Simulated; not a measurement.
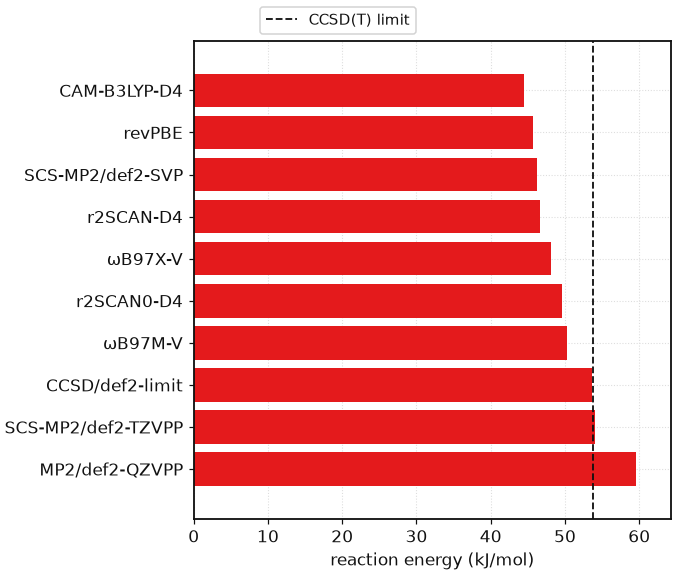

Electronic reaction energy of C₄H₁₀S (CCCCS) + GaH₃O ([OH][GaH2]) → C₂H₇GaO (CC[O][GaH2]) + C₂H₆S (CCS) (SMILES in brackets) at several levels (functionals in def2-TZVPP unless a basis is named), isolated molecules at PBE0-D4 triple-zeta geometries, minima by their frequencies, no zero-point or thermal terms. The line is frozen-core CCSD(T) at the basis limit (MP2 extrapolated from triple and quadruple zeta, plus CCSD(T) less MP2 in a smaller set). No dispersion term is added to revPBE. The distance of SCS-MP2/def2-SVP, SCS-MP2/def2-TZVPP and MP2/def2-QZVPP to the limit includes basis error.

What do zero-point energy and temperature add?

Zero-point change −0.7 kJ/mol; at 298.15 K and 1 bar the CCSD(T) limit plus thermal terms gives an enthalpy of reaction of 53.2 and a free energy of 50.5 kJ/mol (harmonic PBE0-D4 modes, ideal gas).

Give the values.

```
             level  kJ/mol  less CCSD(T) limit
      CAM-B3LYP-D4    44.4                −9.4
            revPBE    45.7                −8.1
  SCS-MP2/def2-SVP    46.2                −7.6
         r2SCAN-D4    46.7                −7.2
           ωB97X-V    48.1                −5.7
        r2SCAN0-D4    49.6                −4.2
           ωB97M-V    50.2                −3.6
   CCSD/def2-limit    53.7                −0.1
SCS-MP2/def2-TZVPP    54.0                 0.2
    MP2/def2-QZVPP    59.5                 5.7
     CCSD(T) limit    53.8                 0.0
```

Known limits of this run: no scalar relativity up to krypton; outer-core shells are correlated without core-valence functions, which makes the correlated values less sure; one conformer of each flexible molecule.
